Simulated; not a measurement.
## Run report: Ge2Si2H, single-point calculation

Ge2Si2H (20 atoms in the cell), computed with DFT, PBE, plane waves, PAW, no spin polarisation.

Figures and captions count atoms from 1; the log counts them from 0 in places.

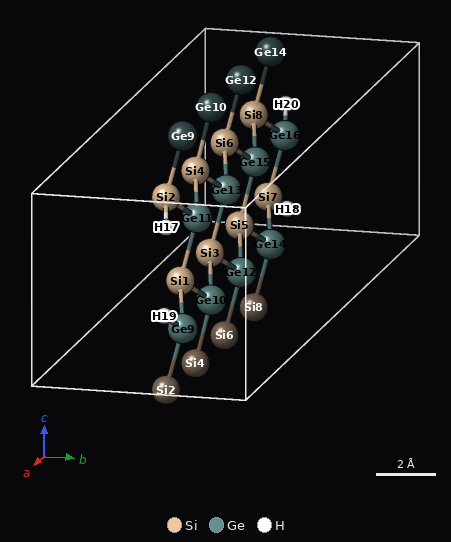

Fig. 1: The structure as given in the input (ball-and-stick view of the cell of the calculation, with the vacuum cut short, seen slightly off an axis; neighbours outside the cell are drawn fainter; atoms are numbered from 1 in the order of the input). An atom can appear more than once, as a periodic image.

Input file
```yaml
crystal:
  lattice:
    - [25.4, 0.0, 0.0]
    - [0.0, 9.9, 0.0]
    - [0.0, 0.0, 6.8293676362]
  atoms:
    - { symbol: Si, position: [0.6937614684, 0.4693667363, 0.3336952101] }
    - { symbol: Si, position: [0.769581436, 0.4695524215, 0.8379542566] }
    - { symbol: Si, position: [0.5386676888, 0.4702188224, 0.3336724197] }
    - { symbol: Si, position: [0.616329562, 0.4711765973, 0.8328168199] }
    - { symbol: Si, position: [0.383670438, 0.4711765973, 0.3328168199] }
    - { symbol: Si, position: [0.4613323112, 0.4702188224, 0.8336724197] }
    - { symbol: Si, position: [0.230418564, 0.4695524215, 0.3379542566] }
    - { symbol: Si, position: [0.3062385316, 0.4693667363, 0.8336952101] }
    - { symbol: Ge, position: [0.7693378057, 0.5293377412, 0.1614497065] }
    - { symbol: Ge, position: [0.6164438513, 0.5275137463, 0.1668342257] }
    - { symbol: Ge, position: [0.6937230575, 0.529576857, 0.6668927147] }
    - { symbol: Ge, position: [0.4613476328, 0.5297902412, 0.1661203214] }
    - { symbol: Ge, position: [0.5386523672, 0.5297902412, 0.6661203214] }
    - { symbol: Ge, position: [0.3062769425, 0.529576857, 0.1668927147] }
    - { symbol: Ge, position: [0.3835561487, 0.5275137463, 0.6668342257] }
    - { symbol: Ge, position: [0.2306621943, 0.5293377412, 0.6614497065] }
    - { symbol: H, position: [0.8196458711, 0.5037456019, 0.7312235973] }
    - { symbol: H, position: [0.1803541289, 0.5037456019, 0.2312235973] }
    - { symbol: H, position: [0.8212858082, 0.4984763682, 0.2728892372] }
    - { symbol: H, position: [0.1787141918, 0.4984763682, 0.7728892372] }
basis:
  ecutwfc: 420
  xc_grid: 4
kpoints:
  mp_grid: { grid: [1, 1, 8] }
hamiltonian:
  xc: pbe
scf:
  occupations: { method: gaussian, width: 0.05 }
  initial_density: { chi_scale: 0.0 }
output:
  forces: true
  eigenvalues: true
  stress: true
```

Launch command:
```bash
dft run input.yaml --threads 4 --pin off --max-ram 11264MiB --backend cpu --events-out ev --progress --plain --runs-dir out
```

Output
```
Engine: dft, aarch64-unknown-linux-gnu
Pseudopotentials: kind: paw
Pseudopotential: Si, paw, valence charge 4, recommended cutoff 420 eV (normal), Si.paw
Pseudopotential: Ge, paw, valence charge 14, recommended cutoff 420 eV (normal), Ge.paw
Pseudopotential: H, paw, valence charge 1, recommended cutoff 420 eV (normal), H.paw
Functional definition: PBE
  parameter kappa = 0.804
  parameter beta = 0.06672455060314922
  exchange = pbe_x(kappa = kappa, mu = beta*pi^2/3)
  correlation = pbe_c(beta = beta)
Crystal: 20 atoms, lattice volume = 1717.313 Å³
Basis set: ecut = 420 eV, 33531 PW (Γ), exchange–correlation on 720×288×192 points (64 copies of the dense FFT grid, shifted against one another)
Bands: 94, of which v1, the nominal top of the filled ones, is band 74 counted from 1 (73 counted from 0)
Symmetry: 2 space group operations
Space group: Pc (ITA 7), of the structure as read, at distance tolerance 1.2e-4 Å
k-points: 5 of 8 (time reversal used)
Non-local potential: Si, projectors of the file, l = 0: 2, l = 1: 2, l = 2: 2
Non-local potential: Ge, projectors of the file, l = 0: 2, l = 1: 2, l = 2: 3, l = 3: 1
Non-local potential: H, projectors of the file, l = 0: 2, l = 1: 1
PAW form: soft (Blöchl's): semilocal exchange-correlation on the pseudo side does not see the compensation charge
PAW one-centre angular grid: Si, 110 points (default); XC on 64 Gauss nodes
PAW one-centre angular grid: Ge, 590 points (default); XC on 64 Gauss nodes
PAW one-centre angular grid: H, 110 points (default); XC on 64 Gauss nodes
Initial density: superposition of atomic densities (chi_scale 0, normalization cell)
Initial wavefunctions: pseudopotential atomic-orbital guess
Functional: x = pbe(κ = 0.804, μ = 0.2195149727645171), c = pbe(β = 0.06672455060314922)
SCF iter   1: F=—  HF=-39501.706663 eV  |F-HF|=—  |Δ(HF+E_count)|=         —  Δρ=2.18e-2  dr2=8.40e0  ethr=3.10e-3  ⟨swp⟩=7.6  Hψ=1995  notcnv=0  defer=2
preconditioner: auto → LDOS  [insulator: Δε(μ)=0.074 eV  Ē_g=7.691 eV  σ=0.050 eV  W_gap=0.71  n_scr=160 (ndim 8)  ℏωp=7.4 eV  f_vac=0.632  D(μ)=3.25/eV (n_scr^D=4)  ε∞_Penn≈1.9  β→1.0]
SCF iter   2: F=—  HF=-39499.403281 eV  |F-HF|=—  |Δ(HF+E_count)|=    2.30e0  Δρ=6.66e-3  dr2=1.12e0  ethr=3.10e-3  ⟨swp⟩=3.0  Hψ=774  notcnv=0  defer=70
SCF iter   3: F=—  HF=-39499.120168 eV  |F-HF|=—  |Δ(HF+E_count)|=   2.83e-1  Δρ=2.27e-3  dr2=2.96e-1  ethr=7.55e-4  ⟨swp⟩=3.0  Hψ=710  notcnv=0  defer=34
automatic band count: iteration 3 solves 86 bands in place of 94: the levels show a gap, and the empty bands left out lie too high to hold charge; the band table lists the bands solved (type scf.n_extra_bands for more)
SCF iter   4: F=—  HF=-39499.059878 eV  |F-HF|=—  |Δ(HF+E_count)|=   6.03e-2  Δρ=4.78e-4  dr2=9.64e-3  ethr=2.00e-4  ⟨swp⟩=3.0  Hψ=574  notcnv=0  defer=34
SCF iter   5: F=—  HF=-39499.058414 eV  |F-HF|=—  |Δ(HF+E_count)|=   1.46e-3  Δρ=1.39e-4  dr2=6.91e-4  ethr=6.51e-6  ⟨swp⟩=2.0  Hψ=566  notcnv=0  defer=34
SCF iter   6: F=—  HF=-39499.058532 eV  |F-HF|=—  |Δ(HF+E_count)|=   1.18e-4  Δρ=5.97e-5  dr2=1.44e-4  ethr=4.67e-7  ⟨swp⟩=2.4  Hψ=750  notcnv=0  defer=34
SCF iter   7: F=—  HF=-39499.058564 eV  |F-HF|=—  |Δ(HF+E_count)|=   3.17e-5  Δρ=2.20e-5  dr2=1.23e-5  ethr=9.72e-8  ⟨swp⟩=2.0  Hψ=540  notcnv=0  defer=34
SCF iter   8: F=—  HF=-39499.058578 eV  |F-HF|=—  |Δ(HF+E_count)|=   1.36e-5  Δρ=7.34e-6  dr2=1.17e-6  ethr=8.32e-9  ⟨swp⟩=2.4  Hψ=669  notcnv=0  defer=34
SCF iter   9: F=—  HF=-39499.058580 eV  |F-HF|=—  |Δ(HF+E_count)|=   2.08e-6  Δρ=2.07e-6  dr2=1.26e-7  ethr=7.93e-10  ⟨swp⟩=2.0  Hψ=757  notcnv=0  defer=34
SCF iter  10: F=-39499.058580 eV  HF=-39499.058580 eV  |F-HF|=2.05e-8  |Δ(HF+E_count)|=   1.40e-7  Δρ=8.81e-7  dr2=5.14e-8  ethr=6.76e-11  ⟨swp⟩=15.4  Hψ=1887  notcnv=0
SCF 1 converged in 10 iterations: F = -39499.058580 eV  dr2 = 5.14e-8
  greatest PAW one-centre occupation: 0.998 electrons in one spin orbital (limit 2), on the Ge atom at site 15 (counted from 0), in its partial waves of l = 2
```

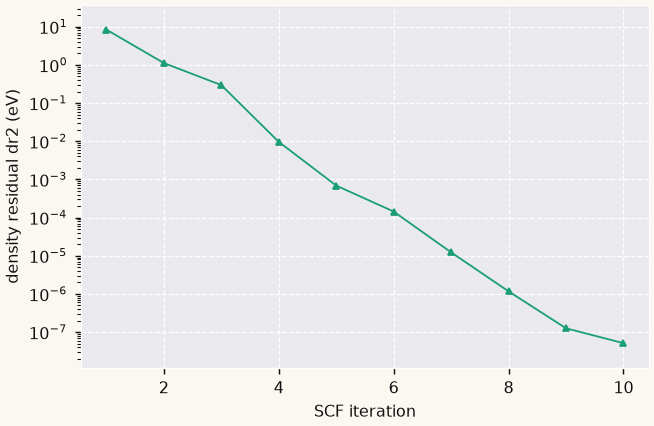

Fig. 2: Convergence of the self-consistent field: density residual dr2 against the SCF iteration. The residual falls at every step.

```
SCF converged after 10 iterations
Free energy (F): -39499.058580 eV
Harris-Foulkes:  -39499.058580 eV  (|F-HF|=2.05e-8)
Internal energy: -39499.053358 eV  (E = F + TS)
E sigma→0 (E₀):  -39499.055969 eV
Entropy (-TS):   -0.005222 eV (-0.261 meV/atom)
Fermi energy:    -2.057871 eV
--- Per-component energies (eV) ---
  E_band       = -2591.010616
  E_kinetic    = 1242.951015
  E_local      = -54990.631948  (includes V_loc(G=0)·N_el)
  E_nonlocal   = 3559.683227
  E_hartree    = 25514.239304
  E_xc         = -1065.898623
  E_vxc        = -914.240363  (∫ρ·V_xc dr)
  E_paw        = -20257.343426  (= ΣΔE_a)
  E_vpaw       = -2517.231222  (= ΣTr[D̂ρ^β])
  E_aug_tail   = -0.002185  (compensation charges beyond the density's cutoff)
  E_ewald      = 6497.949278
  E_smearing   = -0.005222  (= −TS)
  E_closure    = -0.000000  (closes the sum)
  Σ components = -39499.058580   (vs F -39499.058580, Δ=0.00e0)
--- Forces (eV/Å), atoms counted from 1 ---
  atom   1  Si     0.00225571     0.00284476    -0.00211708
  atom   2  Si     0.00479775    -0.00221708    -0.00395263
  atom   3  Si    -0.00114728    -0.00119608    -0.00095452
  atom   4  Si     0.00199124    -0.00375458    -0.00049406
  atom   5  Si    -0.00199124    -0.00375458    -0.00049406
  atom   6  Si     0.00114728    -0.00119608    -0.00095452
  atom   7  Si    -0.00479775    -0.00221708    -0.00395263
  atom   8  Si    -0.00225571     0.00284476    -0.00211708
  atom   9  Ge    -0.00153746    -0.00128298     0.00540697
  atom  10  Ge    -0.00013215     0.00423755     0.00124933
  atom  11  Ge     0.00095546    -0.00244555    -0.00068332
  atom  12  Ge     0.00029135     0.00025917     0.00122490
  atom  13  Ge    -0.00029135     0.00025917     0.00122490
  atom  14  Ge    -0.00095546    -0.00244555    -0.00068332
  atom  15  Ge     0.00013215     0.00423755     0.00124933
  atom  16  Ge     0.00153746    -0.00128298     0.00540697
  atom  17  H     -0.00297532     0.00000974     0.00129228
  atom  18  H      0.00297532     0.00000974     0.00129228
  atom  19  H     -0.00209087     0.00357916    -0.00097099
  atom  20  H      0.00209087     0.00357916    -0.00097099
  max |Σ_I F_I| component: 6.82e-5 eV/Å
--- Stress (GPa, compression-positive) ---
        0.000232       0.000000       0.000000
        0.000000       0.013960       0.000689
        0.000000       0.000689       0.004173
  P = ⅓ Tr σ = 0.0061 GPa (0.061 kbar)
--- Band table (eV; the first three rows and the last of 5) ---
  k-point 0: bands = ["-26.4782", "-26.4782", "-26.4625", "-26.4617", "-26.4594", "-26.4593", "-26.4556", "-26.4537", "-26.4518", "-26.4516", "-26.4372", "-26.4371", "-26.4355", "-26.4353", "-26.4324", "-26.4311", "-26.4308", "-26.4305", "-26.4289", "-26.4289", "-26.4276", "-26.4276", "-26.4251", "-26.4251", "-26.4006", "-26.4006", "-26.3928", "-26.3926", "-26.3915", "-26.3914", "-26.3888", "-26.3870", "-26.3863", "-26.3836", "-26.3824", "-26.3823", "-26.3813", "-26.3809", "-26.3618", "-26.3618", "-13.2248", "-12.9606", "-12.4987", "-11.8727", "-11.1807", "-11.1536", "-10.9022", "-10.6870", "-9.8783", "-9.6152", "-9.3869", "-9.3168", "-8.6143", "-7.5838", "-6.5760", "-6.5511", "-6.3946", "-5.8819", "-5.6611", "-5.4100", "-5.2310", "-4.7941", "-4.6592", "-4.6295", "-4.4569", "-4.1000", "-3.7104", "-3.5257", "-3.4179", "-3.1251", "-2.9702", "-2.7587", "-2.5855", "-2.0853", "-2.0305", "-1.6180", "-1.4267", "-1.2968", "-0.5001", "-0.4056", "-0.1091", "0.1509", "0.3563", "0.3682", "0.5896", "1.0869"]
  k-point 1: bands = ["-26.4782", "-26.4782", "-26.4623", "-26.4616", "-26.4594", "-26.4593", "-26.4556", "-26.4539", "-26.4518", "-26.4517", "-26.4372", "-26.4371", "-26.4355", "-26.4353", "-26.4324", "-26.4312", "-26.4307", "-26.4305", "-26.4289", "-26.4289", "-26.4276", "-26.4276", "-26.4251", "-26.4251", "-26.4006", "-26.4006", "-26.3929", "-26.3926", "-26.3915", "-26.3915", "-26.3890", "-26.3871", "-26.3859", "-26.3836", "-26.3823", "-26.3822", "-26.3813", "-26.3810", "-26.3618", "-26.3618", "-13.1812", "-12.9186", "-12.4605", "-11.8473", "-11.3502", "-11.2294", "-11.0710", "-10.8610", "-9.7169", "-9.5427", "-9.2437", "-9.0488", "-8.6918", "-7.6928", "-6.5840", "-6.4769", "-6.4145", "-5.7521", "-5.5907", "-5.4646", "-5.1049", "-4.7610", "-4.6998", "-4.6256", "-4.3351", "-4.0709", "-3.8719", "-3.4792", "-3.3904", "-3.3786", "-3.1578", "-2.8268", "-2.7740", "-2.4700", "-1.6601", "-1.3653", "-1.3162", "-1.2085", "-0.5811", "-0.1846", "-0.0679", "0.0483", "0.1584", "0.3770", "0.4468", "0.6282"]
  k-point 2: bands = ["-26.4782", "-26.4782", "-26.4621", "-26.4616", "-26.4594", "-26.4593", "-26.4557", "-26.4543", "-26.4520", "-26.4518", "-26.4371", "-26.4371", "-26.4355", "-26.4354", "-26.4324", "-26.4314", "-26.4306", "-26.4304", "-26.4289", "-26.4289", "-26.4276", "-26.4276", "-26.4251", "-26.4251", "-26.4007", "-26.4007", "-26.3929", "-26.3927", "-26.3917", "-26.3916", "-26.3892", "-26.3874", "-26.3853", "-26.3835", "-26.3819", "-26.3819", "-26.3813", "-26.3812", "-26.3618", "-26.3618", "-13.0511", "-12.7932", "-12.3484", "-11.8075", "-11.7174", "-11.5393", "-11.2067", "-11.1895", "-9.5406", "-9.4186", "-8.8786", "-8.7841", "-8.4370", "-7.9586", "-6.8590", "-6.2790", "-6.1975", "-5.7364", "-5.3765", "-5.3743", "-4.8624", "-4.7471", "-4.6115", "-4.5222", "-4.2439", "-4.1227", "-4.0393", "-3.8120", "-3.5414", "-3.5044", "-3.3952", "-3.2350", "-2.8740", "-2.8561", "-1.3424", "-1.2928", "-0.8996", "-0.7877", "-0.7576", "-0.3230", "-0.1306", "0.1109", "0.1846", "0.2684", "0.4055", "0.4467"]
  k-point 4: bands = ["-26.4782", "-26.4782", "-26.4616", "-26.4616", "-26.4593", "-26.4593", "-26.4553", "-26.4553", "-26.4521", "-26.4521", "-26.4370", "-26.4370", "-26.4355", "-26.4355", "-26.4320", "-26.4320", "-26.4304", "-26.4304", "-26.4289", "-26.4289", "-26.4276", "-26.4276", "-26.4251", "-26.4251", "-26.4008", "-26.4008", "-26.3929", "-26.3929", "-26.3920", "-26.3920", "-26.3883", "-26.3883", "-26.3842", "-26.3842", "-26.3817", "-26.3817", "-26.3811", "-26.3811", "-26.3617", "-26.3617", "-12.5451", "-12.5451", "-12.3050", "-12.3050", "-11.8954", "-11.8954", "-11.4420", "-11.4420", "-9.3889", "-9.3889", "-8.6468", "-8.6468", "-7.7255", "-7.7255", "-6.9378", "-6.9378", "-5.7471", "-5.7471", "-5.0581", "-5.0581", "-4.5331", "-4.5331", "-4.4659", "-4.4659", "-4.2458", "-4.2458", "-4.1052", "-4.1052", "-3.9696", "-3.9696", "-3.5795", "-3.5795", "-3.1815", "-3.1815", "-1.1969", "-1.1969", "-0.6969", "-0.6969", "-0.3521", "-0.3521", "-0.0931", "-0.0931", "0.1021", "0.1021", "0.3334", "0.3334"]
```

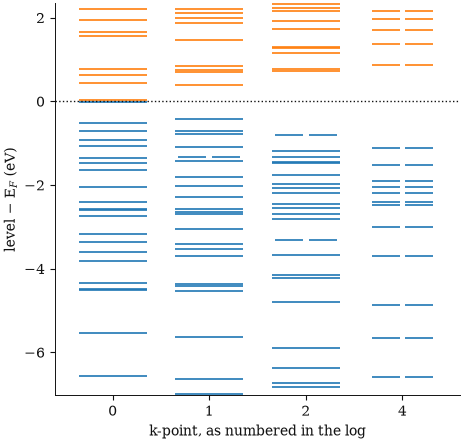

Fig. 3: Kohn–Sham levels near the Fermi level (dotted) at the few k-points that the log prints; levels within 0.02 eV of each other stand side by side. Among these points the highest filled and lowest empty levels are 0.05 eV apart, which is the gap on the mesh.

Key numbers

- outcome: converged
- electrons treated: 148
- free energy: −39499.0586 eV
- Fermi energy: −2.058 eV
- gap on the k-point mesh: 0.05 eV
- largest force (length of the vector): 0.007 eV/Å
- hardware: 4 threads of Arm Neoverse V1, 24 GiB of memory available, shared host
- wall time: 31 s (CPU time 2 min)
- peak memory: 4.2 GiB

Remarks

Settings noted for this run: basis.xc_grid set to 4; scf.initial_density.chi_scale set to 0.0.
